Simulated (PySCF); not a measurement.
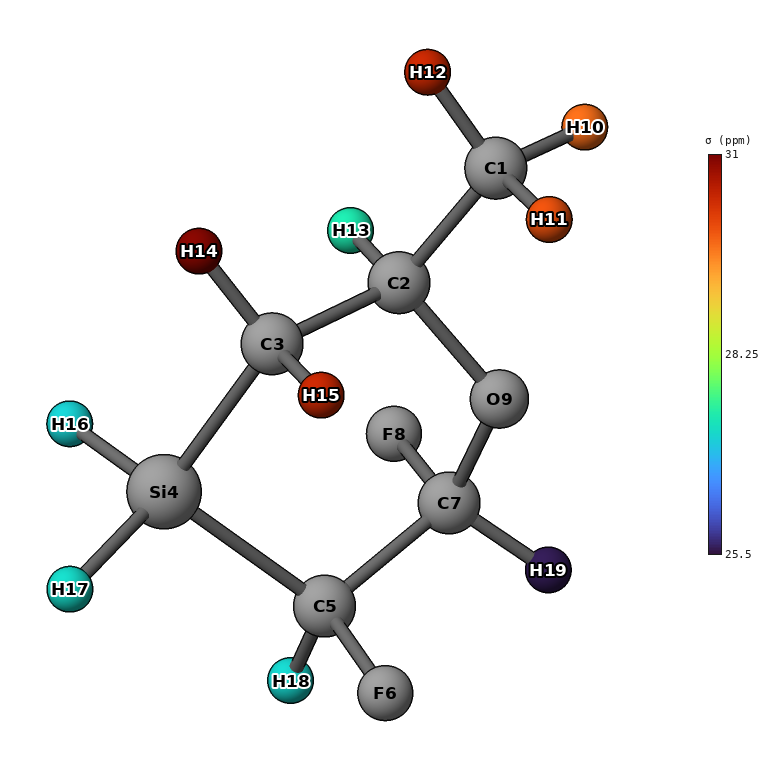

Atoms are coloured by their isotropic NMR shieldings (H only, the others grey). Computed geometry: PBE0-D3(BJ)/def2-SVP optimisation. No frequency run is at hand to confirm it as a minimum. Properties computed with GIAO ωB97X-D/pcSseg-1 NMR shielding, non-relativistic, gas phase (PySCF 2.14.0).

> Which H atom is the most shielded (lowest chemical shift)?

H14 (30.90 ppm).

> Which H atom is the least shielded (highest chemical shift)?

H19 (25.61 ppm).

> How wide is the range of H shifts?

5.29 ppm.

Give the isotropic NMR shieldings of the H atoms atom by atom.

```json
{"atom": "H10", "σ (ppm)": "29.74"}
{"atom": "H11", "σ (ppm)": "29.96"}
{"atom": "H12", "σ (ppm)": "30.40"}
{"atom": "H13", "σ (ppm)": "27.40"}
{"atom": "H14", "σ (ppm)": "30.90"}
{"atom": "H15", "σ (ppm)": "30.38"}
{"atom": "H16", "σ (ppm)": "27.11"}
{"atom": "H17", "σ (ppm)": "27.18"}
{"atom": "H18", "σ (ppm)": "27.14"}
{"atom": "H19", "σ (ppm)": "25.61"}
```

The wB97X-D/pcSseg-1 NMR shielding run behind this (19 atoms in its input) took 90 s on one thread of Arm Neoverse N1, with a peak memory of 1.1 GiB. The host was shared with other jobs, which can slow a run.
